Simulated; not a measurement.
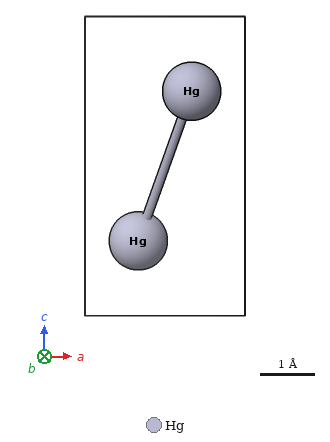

Figure 1. The structure as given in the input (ball-and-stick view of the cell of the calculation, along the b axis). Near neighbours in the crystal (not all of them lie inside the picture): Hg has 12 Hg at 3.46 to 3.48 Å.

Geometry relaxation, with input and output: Hg (part 1 of 2)

- system: Hg (P6₃/mmc, 2 atoms in the cell)
- method: DFT, PBE, PAW with the program's default frozen-core files, scalar-relativistic, no spin polarisation

The structure was built on a prototype by a generator; it need not be a known phase. It belongs to a series of runs on one base structure; here: hcp relaxed, PAW files.

## Input
```yaml
crystal:
  lattice:
    - [3.4794767982, 0.0, 0.0]
    - [-1.7397383991, 3.0133152991, 0.0]
    - [0.0, 0.0, 5.636752413]
  atoms:
    - { symbol: Hg, position: [0.3333333333, 0.6666666667, 0.25] }
    - { symbol: Hg, position: [0.6666666667, 0.3333333333, 0.75] }
kpoints:
  mp_grid: { grid: [14, 14, 8] }
scf:
  occupations: { method: fermi_dirac, width: 0.05 }
hamiltonian:
  xc: pbe
  pseudopotentials: { kind: paw }
output:
  forces: true
  stress: true
relax:
  f_tol: 0.005
  max_steps: 40
  cell: {}
```

Hardware: 1 thread of Arm Neoverse V1, 24 GiB of memory available, shared host.

Launch command:
```bash
dft run input.yaml --threads 1 --pin off --max-ram 3072MiB --backend cpu --events-out ev --progress --plain --runs-dir out
```

## What the program printed
```
Engine: dft, aarch64-unknown-linux-gnu
Pseudopotentials: kind: paw
Pseudopotential: Hg, paw, valence charge 20, recommended cutoff 420 eV (normal), Hg.paw
Functional definition: PBE
  parameter kappa = 0.804
  parameter beta = 0.06672455060314922
  exchange = pbe_x(kappa = kappa, mu = beta*pi^2/3)
  correlation = pbe_c(beta = beta)
Crystal: 2 atoms, lattice volume = 59.100 Å³
Basis set: ecut = 420 eV, 1141 PW (Γ), exchange–correlation on 48×48×80 points (8 copies of the dense FFT grid, shifted against one another)
Bands: 24, of which v1, the nominal top of the filled ones, is band 20 counted from 1 (19 counted from 0)
Symmetry: 24 space group operations
Space group: P63/mmc (ITA 194), of the structure as read, at distance tolerance 3.9e-5 Å
k-points: 120 of 1568
Non-local potential: Hg, projectors of the file, l = 0: 3, l = 1: 2, l = 2: 2, l = 3: 1
PAW form: soft (Blöchl's): semilocal exchange-correlation on the pseudo side does not see the compensation charge
PAW one-centre angular grid: Hg, 590 points (default); XC on 64 Gauss nodes
Initial density: superposition of atomic densities (neutral atoms: chi_scale 0, normalization atom), corrected by the library's trained network
Initial wavefunctions: pseudopotential atomic-orbital guess
Functional: x = pbe(κ = 0.804, μ = 0.2195149727645171), c = pbe(β = 0.06672455060314922)
SCF iter   1: F=—  HF=-27626.913466 eV  |F-HF|=—  |Δ(HF+E_count)|=         —  Δρ=1.91e-3  dr2=2.04e-3  ethr=1.77e-3  ⟨swp⟩=5.9  Hψ=11067  notcnv=0
preconditioner: auto → Resta (q_TF=auto, 2.556 Å⁻¹)  ε∞=6.2  [insulator: Δε(μ)=0.281 eV  Ē_g=10.362 eV  σ=0.050 eV  W_gap=0.67  n_scr=22 (ndim 8)  ℏωp=23.7 eV  f_vac=0.015  D(μ)=0.15/eV (n_scr^D=0)  ε∞_Penn≈6.2]
SCF iter   2: F=—  HF=-27626.914525 eV  |F-HF|=—  |Δ(HF+E_count)|=   1.06e-3  Δρ=1.13e-3  dr2=7.73e-4  ethr=5.10e-6  ⟨swp⟩=2.2  Hψ=5241  notcnv=0
SCF iter   3: F=—  HF=-27626.914525 eV  |F-HF|=—  |Δ(HF+E_count)|=   5.51e-7  Δρ=2.48e-4  dr2=2.68e-5  ethr=1.93e-6  ⟨swp⟩=2.0  Hψ=4234  notcnv=0
SCF iter   4: F=—  HF=-27626.914559 eV  |F-HF|=—  |Δ(HF+E_count)|=   3.35e-5  Δρ=8.60e-5  dr2=4.75e-6  ethr=6.70e-8  ⟨swp⟩=2.0  Hψ=4960  notcnv=0
SCF iter   5: F=—  HF=-27626.914558 eV  |F-HF|=—  |Δ(HF+E_count)|=   4.85e-7  Δρ=1.96e-5  dr2=2.34e-7  ethr=1.19e-8  ⟨swp⟩=2.4  Hψ=4205  notcnv=0
SCF iter   6: F=-27626.914559 eV  HF=-27626.914559 eV  |F-HF|=3.16e-8  |Δ(HF+E_count)|=   5.65e-7  Δρ=5.23e-6  dr2=1.97e-8  ethr=2.50e-10  ⟨swp⟩=4.2  Hψ=9632  notcnv=0
SCF 1 converged in 6 iterations: F = -27626.914559 eV  dr2 = 1.97e-8
  greatest PAW one-centre occupation: 1.000 electrons in one spin orbital (limit 2), on the Hg atom at site 1 (counted from 0), in its partial waves of l = 0
relax step   1: F+E_penalty+E_count = -27626.91455906 eV  Δ(F+E_penalty+E_count) = +0.000e0 eV  max|allowed force component| = 6.939e-17 eV/Å  Δτ_max = 0.0000 Å  P = +0.456 GPa  Ω = 59.100 Å³  (6 SCF iters, dr2 threshold 1.00e-7 eV, accepted)
Crystal: 2 atoms, lattice volume = 59.764 Å³
Basis set: ecut = 420 eV, 1165 PW (Γ), exchange–correlation on 48×48×80 points (8 copies of the dense FFT grid, shifted against one another)
Initial density: handed on by an earlier stage of this run
Initial wavefunctions: those handed on with the density
iter 1 solved again at ethr=2.95e-7 eV; its pass at ethr=3.10e-3 eV (dr2=1.18e-4 eV) is discarded
SCF iter   1: F=—  HF=-27626.916422 eV  |F-HF|=—  |Δ(HF+E_count)|=         —  Δρ=3.62e-4  dr2=1.09e-4  ethr=2.95e-7  ⟨swp⟩=2.1  Hψ=15493  notcnv=0
preconditioner: auto → Kerker (q_TF=auto, 2.552 Å⁻¹)  [metal: Δε(μ)=0.120 eV  Ē_g=10.295 eV  σ=0.050 eV  W_gap=0.47  n_scr=22 (ndim 8)  ℏωp=23.5 eV  f_vac=0.016  D(μ)=0.12/eV (n_scr^D=0)]
SCF iter   2: F=—  HF=-27626.916404 eV  |F-HF|=—  |Δ(HF+E_count)|=   1.80e-5  Δρ=1.97e-4  dr2=3.44e-5  ethr=2.74e-7  ⟨swp⟩=2.0  Hψ=4059  notcnv=0
SCF iter   3: F=—  HF=-27626.916399 eV  |F-HF|=—  |Δ(HF+E_count)|=   5.28e-6  Δρ=5.86e-5  dr2=2.34e-6  ethr=8.60e-8  ⟨swp⟩=2.0  Hψ=3975  notcnv=0
SCF iter   4: F=-27626.916400 eV  HF=-27626.916400 eV  |F-HF|=1.35e-7  |Δ(HF+E_count)|=   1.16e-6  Δρ=1.50e-5  dr2=1.22e-7  ethr=5.00e-10  ⟨swp⟩=2.8  Hψ=10778  notcnv=0
SCF 2 converged in 4 iterations: F = -27626.916400 eV  dr2 = 1.22e-7
relax step   2: F+E_penalty+E_count = -27626.91639991 eV  Δ(F+E_penalty+E_count) = -1.841e-3 eV  max|allowed force component| = 4.626e-18 eV/Å  Δτ_max = 0.0000 Å  P = +0.361 GPa  Ω = 59.764 Å³  energy of the carried Pulay correction = -1.906e-4 eV  (4 SCF iters, dr2 threshold 2.00e-7 eV, accepted)
Crystal: 2 atoms, lattice volume = 62.721 Å³
Basis set: ecut = 420 eV, 1213 PW (Γ), exchange–correlation on 48×48×80 points (8 copies of the dense FFT grid, shifted against one another)
iter 1 solved again at ethr=3.85e-6 eV; its pass at ethr=3.10e-3 eV (dr2=1.54e-3 eV) is discarded
SCF iter   1: F=—  HF=-27626.920311 eV  |F-HF|=—  |Δ(HF+E_count)|=         —  Δρ=1.37e-3  dr2=1.69e-3  ethr=3.85e-6  ⟨swp⟩=2.6  Hψ=16003  notcnv=0
preconditioner: auto → Resta (q_TF=auto, 2.531 Å⁻¹)  ε∞=6.2  [insulator: Δε(μ)=0.299 eV  Ē_g=10.099 eV  σ=0.050 eV  W_gap=0.82  n_scr=22 (ndim 8)  ℏωp=23.0 eV  f_vac=0.024  D(μ)=0.01/eV (n_scr^D=0)  ε∞_Penn≈6.2]
SCF iter   2: F=—  HF=-27626.919995 eV  |F-HF|=—  |Δ(HF+E_count)|=   3.16e-4  Δρ=6.57e-4  dr2=3.91e-4  ethr=3.85e-6  ⟨swp⟩=2.6  Hψ=4214  notcnv=0
SCF iter   3: F=—  HF=-27626.919967 eV  |F-HF|=—  |Δ(HF+E_count)|=   2.82e-5  Δρ=2.17e-4  dr2=3.47e-5  ethr=9.79e-7  ⟨swp⟩=2.5  Hψ=4041  notcnv=0
SCF iter   4: F=—  HF=-27626.919979 eV  |F-HF|=—  |Δ(HF+E_count)|=   1.26e-5  Δρ=5.16e-5  dr2=1.39e-6  ethr=8.68e-8  ⟨swp⟩=2.0  Hψ=4320  notcnv=0
SCF iter   5: F=-27626.919981 eV  HF=-27626.919981 eV  |F-HF|=7.87e-8  |Δ(HF+E_count)|=   1.43e-6  Δρ=1.25e-5  dr2=1.07e-7  ethr=5.00e-10  ⟨swp⟩=4.8  Hψ=9734  notcnv=0
SCF 3 converged in 5 iterations: F = -27626.919981 eV  dr2 = 1.07e-7
relax step   3: F+E_penalty+E_count = -27626.91998089 eV  Δ(F+E_penalty+E_count) = -3.581e-3 eV  max|allowed force component| = 4.395e-17 eV/Å  Δτ_max = 0.0000 Å  P = -0.023 GPa  Ω = 62.721 Å³  energy of the carried Pulay correction = -9.977e-4 eV  (5 SCF iters, dr2 threshold 2.00e-7 eV, accepted)
Crystal: 2 atoms, lattice volume = 62.796 Å³
Basis set: ecut = 420 eV, 1225 PW (Γ), exchange–correlation on 48×48×80 points (8 copies of the dense FFT grid, shifted against one another)
iter 1 solved again at ethr=2.53e-7 eV; its pass at ethr=3.10e-3 eV (dr2=1.01e-4 eV) is discarded
SCF iter   1: F=—  HF=-27626.920085 eV  |F-HF|=—  |Δ(HF+E_count)|=         —  Δρ=5.04e-5  dr2=2.04e-6  ethr=2.53e-7  ⟨swp⟩=2.4  Hψ=13663  notcnv=0
preconditioner: auto → Resta (q_TF=auto, 2.531 Å⁻¹)  ε∞=6.2  [insulator: Δε(μ)=0.305 eV  Ē_g=10.071 eV  σ=0.050 eV  W_gap=0.83  n_scr=22 (ndim 8)  ℏωp=23.0 eV  f_vac=0.025  D(μ)=0.01/eV (n_scr^D=0)  ε∞_Penn≈6.2]
SCF iter   2: F=—  HF=-27626.920082 eV  |F-HF|=—  |Δ(HF+E_count)|=   3.51e-6  Δρ=3.02e-5  dr2=7.91e-7  ethr=5.09e-9  ⟨swp⟩=2.0  Hψ=4224  notcnv=0
SCF iter   3: F=—  HF=-27626.920082 eV  |F-HF|=—  |Δ(HF+E_count)|=   3.78e-7  Δρ=9.93e-6  dr2=9.70e-8  ethr=1.98e-9  ⟨swp⟩=2.4  Hψ=3806  notcnv=0
SCF iter   4: F=-27626.920082 eV  HF=-27626.920082 eV  |F-HF|=1.67e-10  |Δ(HF+E_count)|=   4.97e-8  Δρ=2.10e-6  dr2=3.05e-9  ethr=8.05e-11  ⟨swp⟩=4.0  Hψ=9605  notcnv=0
SCF 4 converged in 4 iterations: F = -27626.920082 eV  dr2 = 3.05e-9
relax step   4: F+E_penalty+E_count = -27626.92008199 eV  Δ(F+E_penalty+E_count) = -1.011e-4 eV  max|allowed force component| = 7.633e-17 eV/Å  Δτ_max = 0.0000 Å  P = -0.030 GPa  Ω = 62.796 Å³  energy of the carried Pulay correction = -1.017e-3 eV  (4 SCF iters, dr2 threshold 3.22e-8 eV, accepted)
Crystal: 2 atoms, lattice volume = 62.588 Å³
Basis set: ecut = 420 eV, 1207 PW (Γ), exchange–correlation on 48×48×80 points (8 copies of the dense FFT grid, shifted against one another)
iter 1 solved again at ethr=4.34e-8 eV; its pass at ethr=3.10e-3 eV (dr2=1.74e-5 eV) is discarded
SCF iter   1: F=—  HF=-27626.920292 eV  |F-HF|=—  |Δ(HF+E_count)|=         —  Δρ=1.24e-4  dr2=1.23e-5  ethr=4.34e-8  ⟨swp⟩=3.0  Hψ=16294  notcnv=0
preconditioner: auto → Resta (q_TF=auto, 2.532 Å⁻¹)  ε∞=6.2  [insulator: Δε(μ)=0.297 eV  Ē_g=10.075 eV  σ=0.050 eV  W_gap=0.83  n_scr=22 (ndim 8)  ℏωp=23.0 eV  f_vac=0.025  D(μ)=0.01/eV (n_scr^D=0)  ε∞_Penn≈6.2]
SCF iter   2: F=—  HF=-27626.920291 eV  |F-HF|=—  |Δ(HF+E_count)|=   1.37e-6  Δρ=6.66e-5  dr2=3.48e-6  ethr=3.08e-8  ⟨swp⟩=2.0  Hψ=4214  notcnv=0
SCF iter   3: F=—  HF=-27626.920292 eV  |F-HF|=—  |Δ(HF+E_count)|=   7.30e-7  Δρ=2.10e-5  dr2=3.69e-7  ethr=8.70e-9  ⟨swp⟩=2.4  Hψ=4278  notcnv=0
SCF iter   4: F=-27626.920292 eV  HF=-27626.920292 eV  |F-HF|=3.22e-9  |Δ(HF+E_count)|=   2.05e-7  Δρ=4.45e-6  dr2=1.61e-8  ethr=5.84e-11  ⟨swp⟩=3.0  Hψ=11325  notcnv=0
SCF 5 converged in 4 iterations: F = -27626.920292 eV  dr2 = 1.61e-8
relax step   5: F+E_penalty+E_count = -27626.92029176 eV  Δ(F+E_penalty+E_count) = -2.098e-4 eV  max|allowed force component| = 5.089e-17 eV/Å  Δτ_max = 0.0000 Å  P = -0.001 GPa  Ω = 62.588 Å³  energy of the carried Pulay correction = -9.628e-4 eV  (4 SCF iters, dr2 threshold 2.34e-8 eV, accepted)
Crystal: 2 atoms, lattice volume = 62.579 Å³
iter 1 solved again at ethr=1.47e-7 eV; its pass at ethr=3.10e-3 eV (dr2=5.89e-5 eV) is discarded
SCF iter   1: F=—  HF=-27626.920306 eV  |F-HF|=—  |Δ(HF+E_count)|=         —  Δρ=3.12e-5  dr2=6.89e-7  ethr=1.47e-7  ⟨swp⟩=2.4  Hψ=13652  notcnv=0
preconditioner: auto → Resta (q_TF=auto, 2.532 Å⁻¹)  ε∞=6.2  [insulator: Δε(μ)=0.302 eV  Ē_g=10.075 eV  σ=0.050 eV  W_gap=0.85  n_scr=22 (ndim 8)  ℏωp=23.0 eV  f_vac=0.025  D(μ)=0.01/eV (n_scr^D=0)  ε∞_Penn≈6.2]
SCF iter   2: F=—  HF=-27626.920307 eV  |F-HF|=—  |Δ(HF+E_count)|=   1.32e-6  Δρ=2.10e-5  dr2=3.38e-7  ethr=1.72e-9  ⟨swp⟩=2.0  Hψ=4206  notcnv=0
SCF iter   3: F=—  HF=-27626.920307 eV  |F-HF|=—  |Δ(HF+E_count)|=   2.21e-7  Δρ=3.51e-6  dr2=9.86e-9  ethr=8.46e-10  ⟨swp⟩=2.3  Hψ=4298  notcnv=0
SCF iter   4: F=—  HF=-27626.920307 eV  |F-HF|=—  |Δ(HF+E_count)|=   5.03e-9  Δρ=1.04e-6  dr2=4.89e-10  ethr=2.46e-11  ⟨swp⟩=2.0  Hψ=4321  notcnv=0
SCF iter   5: F=-27626.920307 eV  HF=-27626.920307 eV  |F-HF|=1.82e-11  |Δ(HF+E_count)|=  4.69e-10  Δρ=2.34e-7  dr2=1.68e-11  ethr=1.00e-12  ⟨swp⟩=4.0  Hψ=13928  notcnv=0
SCF 6 converged in 5 iterations: F = -27626.920307 eV  dr2 = 1.68e-11
```

Cost: the run behind this (2 atoms in its input) took 39 s of wall time on one thread of Arm Neoverse V1. The machine was shared, and the program was a development build.
